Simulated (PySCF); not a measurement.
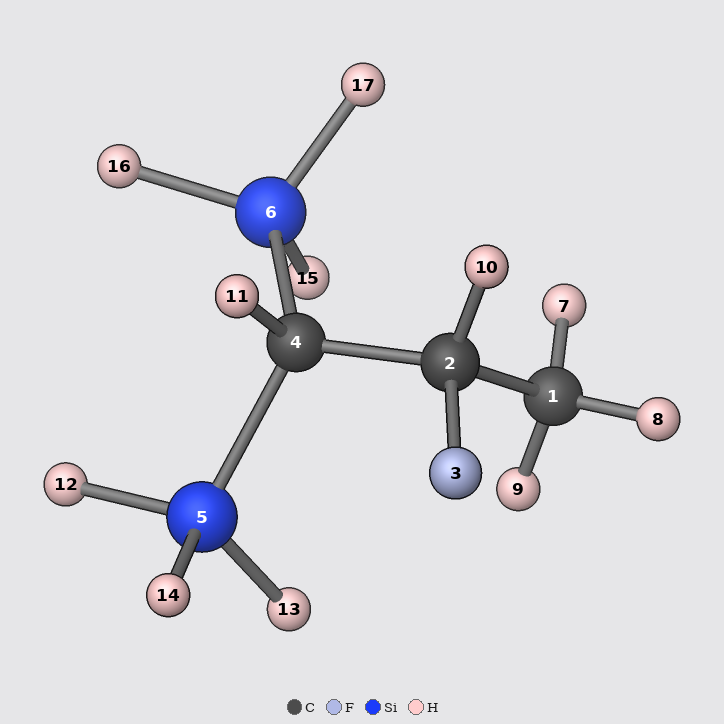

The geometry was computed by an optimisation with PBE0-D3(BJ)/def2-SVP. No frequency run is at hand to confirm it as a minimum.

Give these bond angles: C1–C2–C4, C2–C1–H8, C2–C1–H9, C2–C4–Si6, F3–C2–H10, C4–C2–H10, C4–Si5–H12, C4–Si5–H14, C4–Si6–H15, C4–Si6–H16, Si5–C4–H11, Si6–C4–H11.

```json
{"angle": "C1–C2–C4", "degrees": "115.3"}
{"angle": "C2–C1–H8", "degrees": "109.6"}
{"angle": "C2–C1–H9", "degrees": "111.3"}
{"angle": "C2–C4–Si6", "degrees": "114.4"}
{"angle": "F3–C2–H10", "degrees": "106.1"}
{"angle": "C4–C2–H10", "degrees": "109.3"}
{"angle": "C4–Si5–H12", "degrees": "108.1"}
{"angle": "C4–Si5–H14", "degrees": "111.8"}
{"angle": "C4–Si6–H15", "degrees": "111.3"}
{"angle": "C4–Si6–H16", "degrees": "109.1"}
{"angle": "Si5–C4–H11", "degrees": "104.3"}
{"angle": "Si6–C4–H11", "degrees": "104.9"}
```

Run time: the PBE0-D3(BJ)/def2-SVP geometry optimisation behind this (17 atoms in its input) took 1.9 min of wall time on one thread (processor not recorded).
